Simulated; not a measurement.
**CH$_{3}$GaO$_{2}$: density, localisation and related maps**

```json
{"atom": "O", "x (Å)": "-2.0911", "y (Å)": "0.7702", "z (Å)": "-1.4327"}
{"atom": "Ga", "x (Å)": "-1.2019", "y (Å)": "1.5464", "z (Å)": "-0.0510"}
{"atom": "C", "x (Å)": "1.2961", "y (Å)": "-0.5745", "z (Å)": "0.8078"}
{"atom": "O", "x (Å)": "0.4395", "y (Å)": "-0.6120", "z (Å)": "-0.0326"}
{"atom": "H", "x (Å)": "-1.7978", "y (Å)": "-0.0828", "z (Å)": "-1.7601"}
{"atom": "H", "x (Å)": "1.3885", "y (Å)": "0.2791", "z (Å)": "1.5045"}
{"atom": "H", "x (Å)": "2.0280", "y (Å)": "-1.3944", "z (Å)": "0.9182"}
```

Geometry: PBE0-D4/def2-TZVP; at this geometry the atoms fall into two loosely joined parts.

The calculation used an electronic-structure code, RKS PBE0-D4/def2-TZVPP.

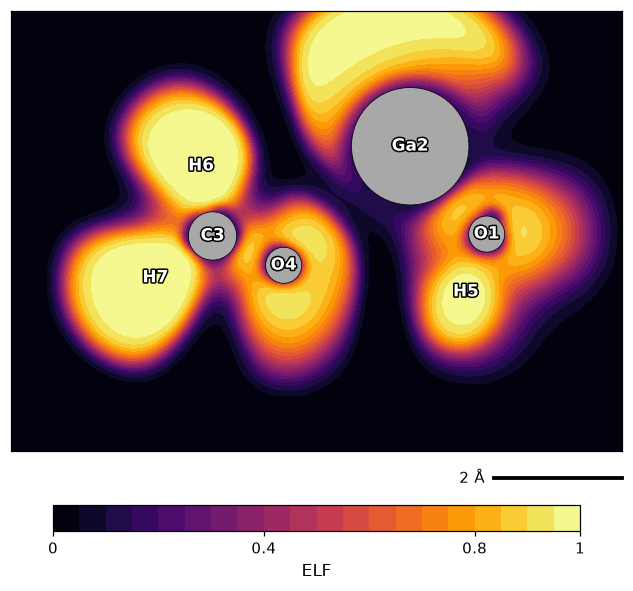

Figure 1. Electron localisation function on the molecular plane. Grey discs cover the atomic cores.

**Read the bonding off the picture.**

- The section cuts through O, Ga, C and H sites.
- C–O (1.20 Å): the ELF peaks at about 0.85 between the atoms; a multiple bond.
- Ga–O (1.82 Å): the ELF peaks at about 0.85 in the valence shell of O, 0.5 Å from its nucleus, and is about 0.25 at the midpoint.
- O–H (0.96 Å): the ELF climbs to about 1 towards the hydrogen, as it does in any bond to H; an ordinary covalent bond to hydrogen.
- C–H (1.10 Å): the ELF climbs to about 1 towards the hydrogen (a covalent bond by its length).
- The ELF also peaks beside O4 and O1, away from the bonds: lone-pair regions.

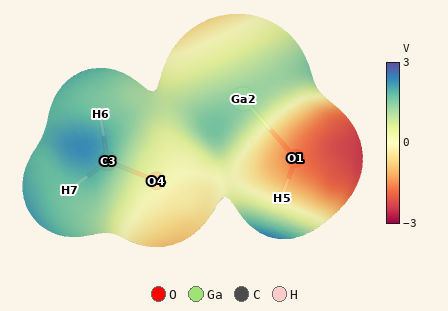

Figure 2. The molecular electrostatic potential painted on the density surface at 0.004 e/bohr³, seen across its widest extent; the colour scale runs from red (negative) to blue (positive).

**Describe the electrostatic potential map.**

The most negative region (about −2.4 V) lies over O1, the most positive (about +2.3 V) over C3 and H5. O1 is a likely acceptor of a hydrogen bond.

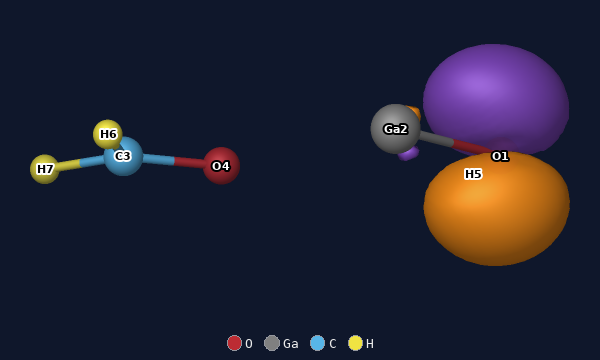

Figure 3. The HOMO−1 at ±0.2 Å⁻³ᐟ² (orange and purple are the two phases), seen from one side.

**What is the character of this orbital?**

It lies mainly on O1 (about 80 %) and Ga2 (about 10 %); it changes sign across the molecular plane (π type). Its energy is −8.03 eV.

Run time: the PBE0-D4/def2-TZVPP single point behind this (7 atoms in its input) took 1.6 s of wall time on 2 threads of Intel Xeon Platinum 8581C. Launch command: `dft run in.yaml --threads 2 --pin off --events-out ev --progress --plain --max-ram 4352MiB`. The host was shared with other jobs. The program was a development build.
